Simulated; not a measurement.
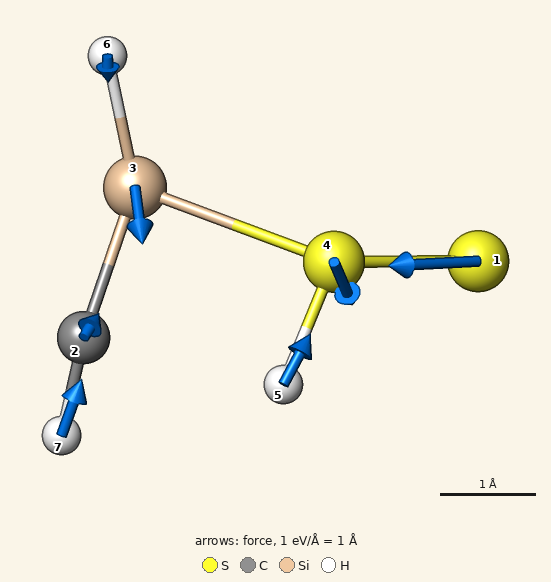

Starting geometry of CH3S2Si (charge +1) with the computed forces as blue arrows. The picture is a ball-and-stick view, seen face on.



These are results of an electronic-structure code, RKS PBE0-D4/def2-TZVP, not measurements. Set-up: force threshold 0.005 eV/Å; at most 200 steps.

Is this structure relaxed? If not, where do the atoms go?

It isn't relaxed: the largest force vector, on S1, is 1.18 eV/Å. The final displacements have little in common with the starting forces (cosine between the two patterns 0.14). The largest moves after the best rigid fit, 1.57 Å, are those of S1 and H5. Largest moves by element: S 1.57 Å, H 1.56 Å, Si 0.76 Å, C 0.51 Å. Some distances before and after: S4–H5 1.412 → 3.138 Å, C2–H5 2.311 → 1.087 Å, Si3–S4 2.384 → 2.127 Å, C2–Si3 1.682 → 1.731 Å. New bonds form: C2–H5 (2.31 → 1.09 Å). Bonds break: S4–H5 (1.41 → 3.14 Å). Bond angles that change, for instance: Si3–C2–H7 155.8° → 123.8°, C2–Si3–S4 86.1° → 108.0°, S1–S4–Si3 118.1° → 109.4°. Over 25 accepted moves (27 points after the start) the energy falls by 2.966 eV. The largest force component goes from 0.95 to 0.0017 eV/Å. The line search rejected the trial steps at points 17, 26 of the run, counted from 0. Cost: 2.1 min on 2 threads of Arm Neoverse V1, on a shared host.
